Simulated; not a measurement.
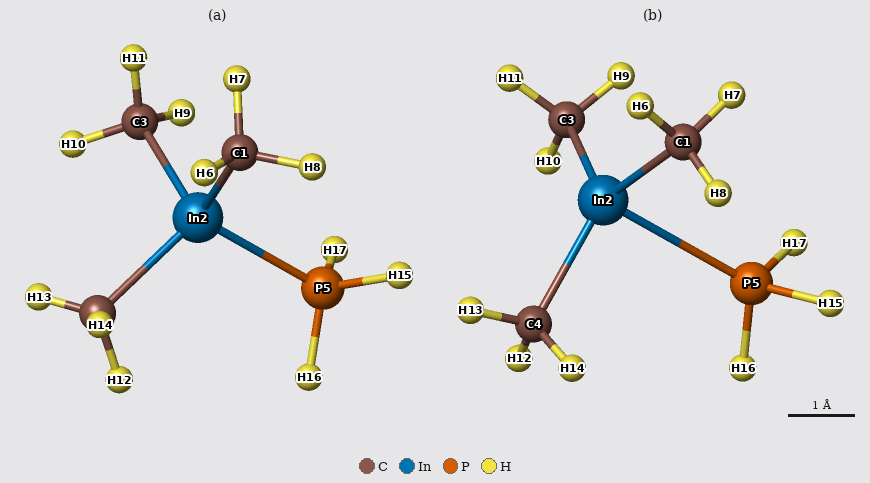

The structure of C₃H₁₂InP (coarse preliminary run) before (left) and after (right) a relaxation, at one scale.

A ball-and-stick model, seen from a free direction.

The start comes from a force field.

All numbers below come from RKS PBE-D4/def2-SVP.

Input
```yaml
crystal:
  periodic: [false, false, false]
  atoms:
    - {symbol: C, position_ang: [-0.570100, 0.962400, -1.870300]}
    - {symbol: In, position_ang: [0.042100, -0.028800, -0.070200]}
    - {symbol: C, position_ang: [2.048400, 0.610500, 0.416500]}
    - {symbol: C, position_ang: [0.090800, -2.178500, -0.411500]}
    - {symbol: P, position_ang: [-1.475800, 0.529200, 1.788700]}
    - {symbol: H, position_ang: [-0.719200, 0.290000, -2.709800]}
    - {symbol: H, position_ang: [0.153900, 1.782300, -2.156200]}
    - {symbol: H, position_ang: [-1.560900, 1.506400, -1.699000]}
    - {symbol: H, position_ang: [2.065200, 1.223200, 1.407200]}
    - {symbol: H, position_ang: [2.723500, -0.284100, 0.598600]}
    - {symbol: H, position_ang: [2.477900, 1.227200, -0.375100]}
    - {symbol: H, position_ang: [-0.541300, -2.672600, 0.418900]}
    - {symbol: H, position_ang: [1.007400, -2.549500, -0.425700]}
    - {symbol: H, position_ang: [-0.486600, -2.391100, -1.368600]}
    - {symbol: H, position_ang: [-2.497700, 1.373000, 1.343300]}
    - {symbol: H, position_ang: [-2.040200, -0.612300, 2.333000]}
    - {symbol: H, position_ang: [-0.736400, 1.212300, 2.820300]}
basis:
  gaussian: {orbitals: def2-SVP}
hamiltonian: {xc: pbe, dispersion: d4}
relax: {f_tol: 0.03, max_steps: 200}
```

Launched with:
```bash
dft run in.yaml --threads 4 --pin off --events-out ev --progress --plain --max-ram 11315MiB
```

**What changed between the two?**

Over 22 accepted moves (24 points after the start) the energy falls by 137.2 kJ/mol. Largest force component: 6.9 eV/Å at the start, 0.0044 eV/Å at the end. The line search rejected the trial steps at points 14, 16 of the run, counted from 0. The forces were under the threshold at step 10 (counted from 0), but the run went on from there. The largest moves after the best rigid fit, 1.03 Å, are those of H6 and H11. By element the largest moves are H 1.03 Å, In 0.59 Å, C 0.22 Å, P 0.13 Å. Some distances before and after: In2–P5 2.464 → 2.923 Å, C4–H13 0.989 → 1.110 Å, C1–In2 2.144 → 2.202 Å, C3–H9 1.165 → 1.108 Å. Bond angles that change, for instance: C1–In2–P5 110.7° → 94.4°, C3–In2–P5 109.6° → 94.4°, H15–P5–H16 109.0° → 95.8°. Among other motions, groups turn about In2–P5 by about 20°.

Cost: the run behind this (17 atoms in its input) took 51 s of wall time on 4 threads of Arm Neoverse V2. The host was shared with other jobs. The program was a development build.
